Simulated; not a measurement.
## Electronic structure of H6OSi2···H2O in real space

```csv
atom,x (Å),y (Å),z (Å)
Si,1.2521,-0.2380,-0.4261
O,0.3646,2.1041,-1.1535
O,-0.3719,-0.0441,0.0226
Si,-1.4354,-1.0132,0.8723
H,1.4504,-0.2315,-1.9097
H,1.5757,-1.6310,0.0805
H,0.6557,2.6671,-0.4102
H,2.1609,0.7015,0.3156
H,-0.3726,1.5728,-0.7638
H,-1.6260,-0.4642,2.2626
H,-0.8973,-2.4186,0.9554
H,-2.7562,-1.0052,0.1542
```

All numbers below come from an electronic-structure code, RKS LDA/def2-SVP.

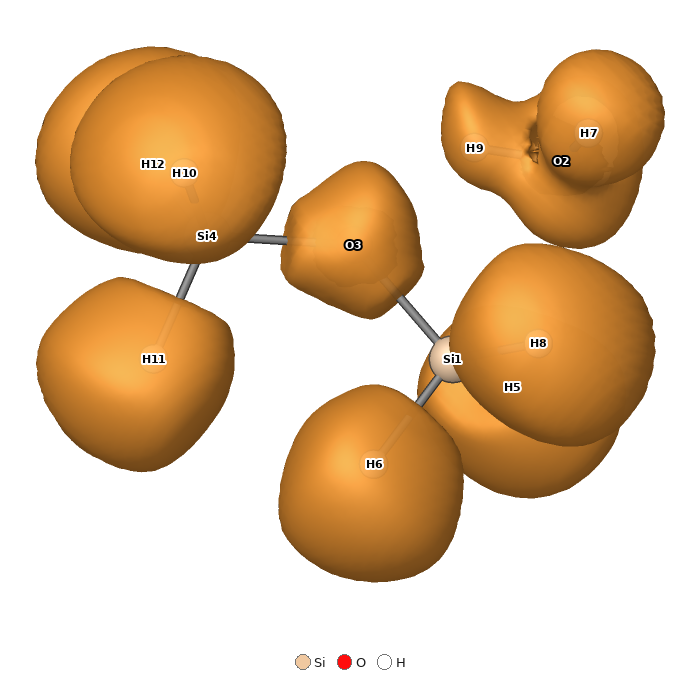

Figure 1. Isosurface of the electron localisation function at 0.75 (orange), seen across its widest extent. Core shells and regions of very low density are left out.

Q: Describe the localisation domains.

A: The surface consists of six regions around hydrogen nuclei, one region wrapped around O (its lone pairs, merged into a ring or cap) and one joined region spread over several atoms (H, O), in which their bonds and any lone pairs are merged. Profiles from the grid: O3···H9 (1.80 Å): the ELF dips to about 0.15 between them; a closed-shell contact with the geometry of a hydrogen bond. Si–O (1.67 Å): the ELF peaks at about 0.85 between the atoms (a shared but strongly polarised pair).

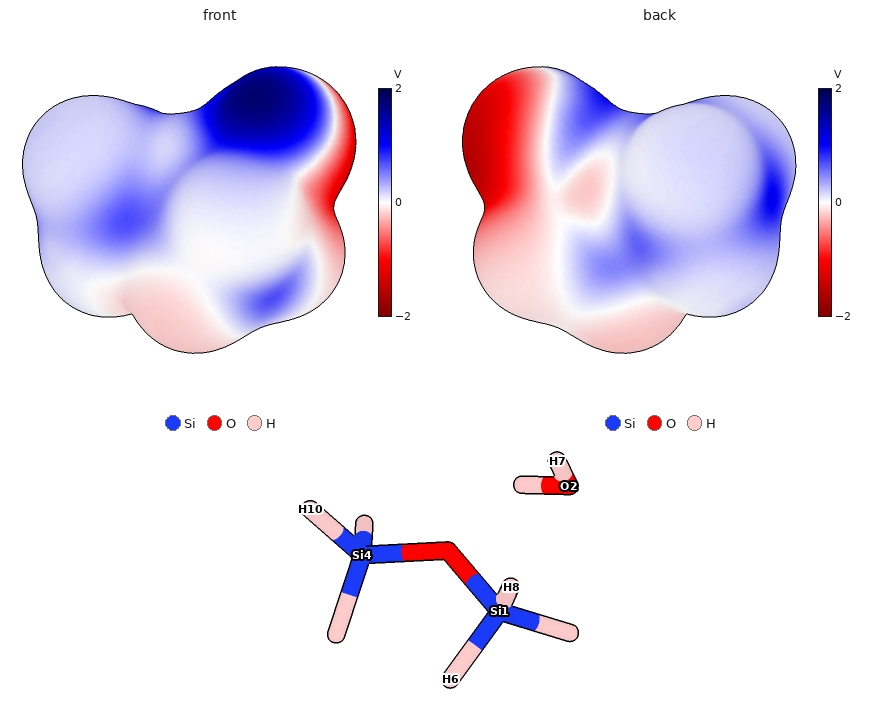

Figure 2. The molecular electrostatic potential painted on the density surface at 0.001 e/bohr³, seen from the front and from behind; red is negative and blue positive. The bare structure is drawn below in the same view.

Q: Which sites attract a positive test charge, and which a negative one?

A: A positive charge is drawn to the negative regions and a negative charge to the positive ones. The most negative region (about −1.5 V) lies over O2, the most positive (about +1.8 V) over H7. O2 is a likely acceptor of a hydrogen bond.

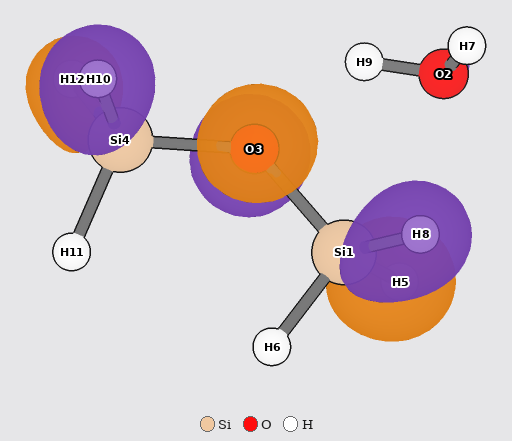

Figure 3. The HOMO−1 at ±0.15 Å⁻³ᐟ² (orange and purple are the two phases), seen across its widest extent.

Q: Where does this orbital lie, and at what energy?

A: It lies mainly on O3 (about 35 %), Si1 (about 15 %), Si4 (about 10 %), H5 (about 10 %), H10 (about 10 %) and H8 (about 10 %). Its energy is −7.28 eV.

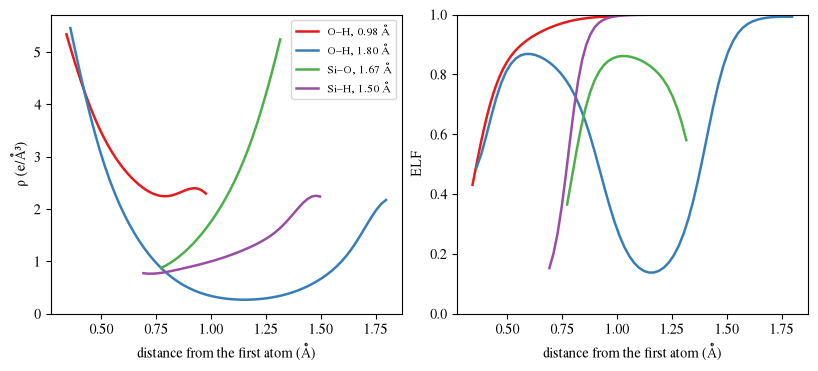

Figure 4. Total electron density and ELF along straight lines between neighbouring atoms. The curves leave out the atomic cores.

Q: Compare the contacts.

A: O–H (0.98 Å): ρ is about 3.6 e/Å³ halfway; the ELF climbs to about 1 towards the hydrogen, as it does in any bond to H; a covalent bond by its length.
O3···H9 (1.80 Å): the density falls to about 0.27 e/Å³ on the way; the ELF dips to about 0.15 between them (a closed-shell contact with the geometry of a hydrogen bond).
Si–O (1.67 Å): ρ is about 1 e/Å³ halfway; the ELF peaks at about 0.85 between the atoms, as expected for a shared but strongly polarised pair.
Si–H (1.50 Å): ρ is about 0.77 e/Å³ halfway; the ELF climbs to about 1 towards the hydrogen.

The LDA/def2-SVP relaxation behind this (12 atoms in its input) took 14 s of wall time on 2 threads of Intel Xeon Platinum 8488C (Sapphire Rapids), with a peak memory of 0.17 GiB. The command was `dft run input.yaml --threads 2 --pin off --max-ram 3072MiB --backend cpu --events-out ev --progress --plain --runs-dir out`. The host was shared, and the program was a development build.
